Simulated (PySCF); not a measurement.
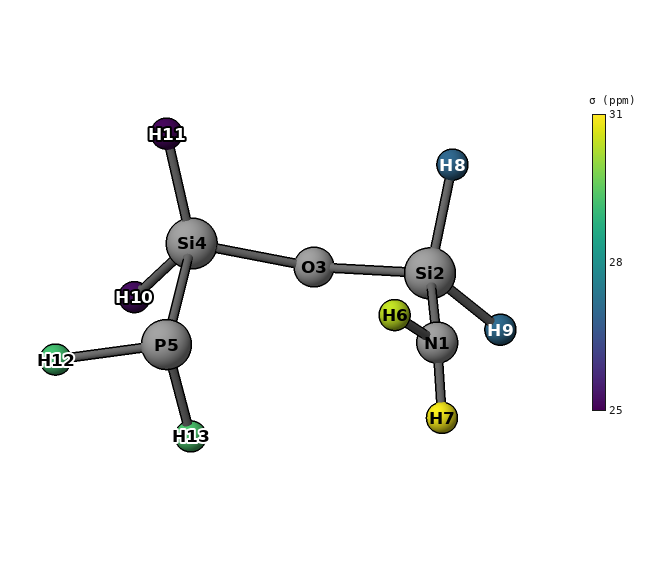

Atoms are coloured by their isotropic NMR shieldings (H only, the others grey). Geometry: a distorted geometry made from a computed GFN2-xTB structure, not a minimum. Level of theory: GIAO PBE0/pcSseg-1 NMR shielding, non-relativistic, gas phase (PySCF 2.14.0).

List the isotropic NMR shieldings of the H atoms.

| atom | σ (ppm) |
| --- | --- |
| H6 | 30.42 |
| H7 | 30.87 |
| H8 | 27.00 |
| H9 | 27.08 |
| H10 | 25.21 |
| H11 | 25.14 |
| H12 | 29.20 |
| H13 | 29.29 |

The PBE0/pcSseg-1 NMR shielding run behind this (13 atoms in its input) took 13 s (wall time) on one thread (processor not recorded).
